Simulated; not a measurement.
# Transmission over the surface Brillouin zone: Pt(111) / two layers of Au(111) / Pt(111)

Electrons pass Pt(111) / two layers of Au(111) / Pt(111) along the stacking direction (PBE). Each point is one wave vector in the plane, which is kept on the way through; one spin is counted, at −0.02 eV from the Fermi level. The mesh has 20 × 20 points. All parts share one lattice in the plane, so those that would have another are stretched or squeezed there. The atoms stand where they were built, without relaxation. Spin–orbit coupling is left out.

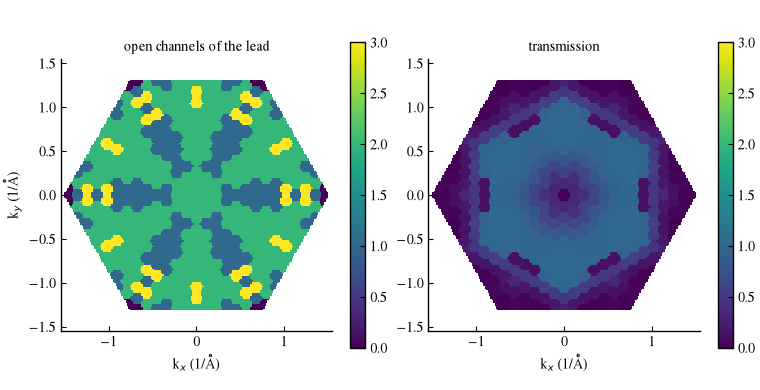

Averaged over the zone the lead offers 1.79 channels a cell and 0.55 passes, 31 %.

Values given without a source come from calculations.

Cost of the run (SCF and transmission, PBE, Pt5Au, 12 atoms, k-mesh 13×13×1, cutoff 420 eV): 3.4 min of wall time on 1 thread of Arm Neoverse N1, shared host.
